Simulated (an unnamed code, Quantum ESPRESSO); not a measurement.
# AlAs, zinc blende or diamond type, strained in the (001) plane: the peak of the slowest decay at Γ at a withheld member of a series

Method. Quantum ESPRESSO 7.5, PBE, GBRV ultrasoft. The cubic cell is relaxed first; each member is held at its strain in the plane while the axis along [001] relaxes. pwcond (ikind = 0) gives the complex bands along [001] at three points across. Fixed occupations. The series steps biaxial strain in the plane.

| biaxial strain in the plane | peak of the slowest decay at Γ (1/Å) |
| --- | --- |
| -4 % | 0.1330 |
| -3 % | 0.1270 |
| -2 % | 0.1210 |
| -1 % | 0.1140 |
| 0 % | 0.1070 |
| 1 % | 0.1010 |
| 2 % | 0.0930 |

One more run was made and is withheld. What is the peak of the slowest decay at Γ at 3 %?

**Worked estimate.** The rows at 1 % and 2 % give a slope of (0.0930 − (0.1010))/(2 − (1)) = −0.008, so a straight line gives 0.0850 1/Å. A parabola through these and the row at 0 % gives 0.0830 1/Å.

**The withheld run.** 0.0860 1/Å. The line misses by −0.0010 and the parabola by −0.0030 1/Å. The line does better here.

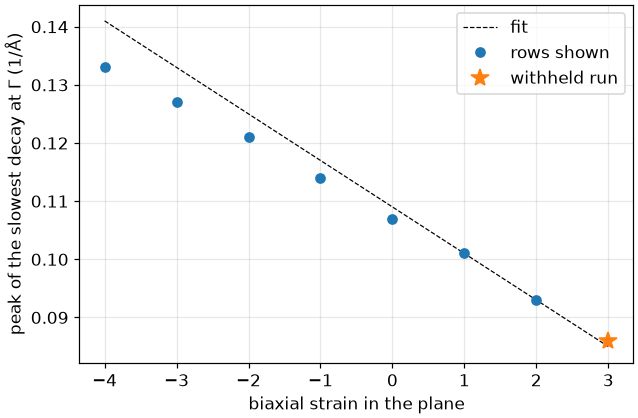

The rows shown, the fit and the withheld run.

**Limits.** Atoms keep their symmetric sites, so polar or tilted distortions are left out; semilocal gaps and decay constants are too small; no spin-orbit coupling; three points across. Members without a usable value, or on the other side of zero field or charge, are not listed.

Measured cost of this study's runs, whether or not they are used above (PBE, AlAs, 4 atoms), all on 4 MPI ranks of Arm Neoverse V1, shared host:

| program | run | k-mesh | cutoff | runs | wall time |
| --- | --- | --- | --- | --- | --- |
| Quantum ESPRESSO's pw.x | cell relaxation | 6×6×6 | 50 Ry | 8 | 26 to 63 s each |
| Quantum ESPRESSO's pw.x | SCF | 6×6×6 | 40 Ry | 9 | 6.3 to 8 s each |
| Quantum ESPRESSO's pwcond.x | complex bands | – | – | 9 | 2.7 to 3.3 min each |

Each time is that of one step. Some steps read the files of earlier runs, which need not all be listed here.
